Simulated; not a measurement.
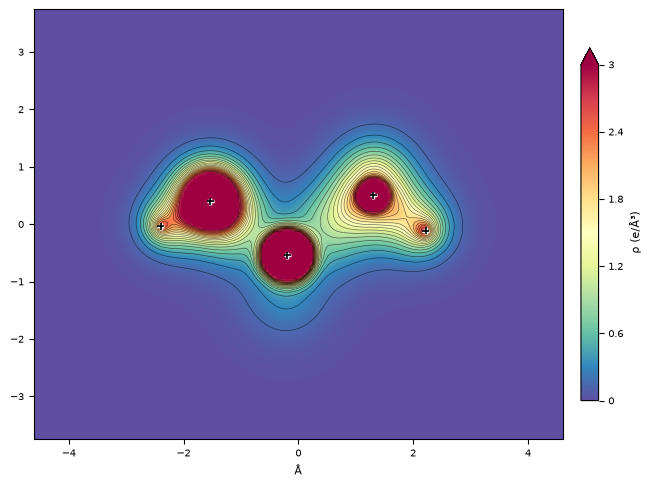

The electron density on a plane through atoms (crosses mark nuclei in the plane).

Theory: isolated molecule in a Gaussian basis; Kohn-Sham density functional theory, functional PBE0.

Candidates:
A. CH4F2OSi (SMILES C[Si](O)(F)F)
B. C3H7K (SMILES CC[CH2][K])
C. C3HAl (SMILES [CH]1[c]2[Al+][c]21) (charge +1, doublet)

> Which candidate gave the map?

Candidate A: CH4F2OSi on the plane of atoms C1, Si5 and O4, which holds C, O, Si and H. Si–O (1.64 Å): the density is about 1.2 e/Å³ at the midpoint. C–Si (1.83 Å): ρ at the midpoint is about 1.1 e/Å³.

Run times: 3 timed runs behind this (inputs of 5 to 11 atoms) took 17 to 32 s of wall time each, on 1 to 2 threads of AMD EPYC (Zen 3). The hosts were shared, so the times are rough. The program was a development build.
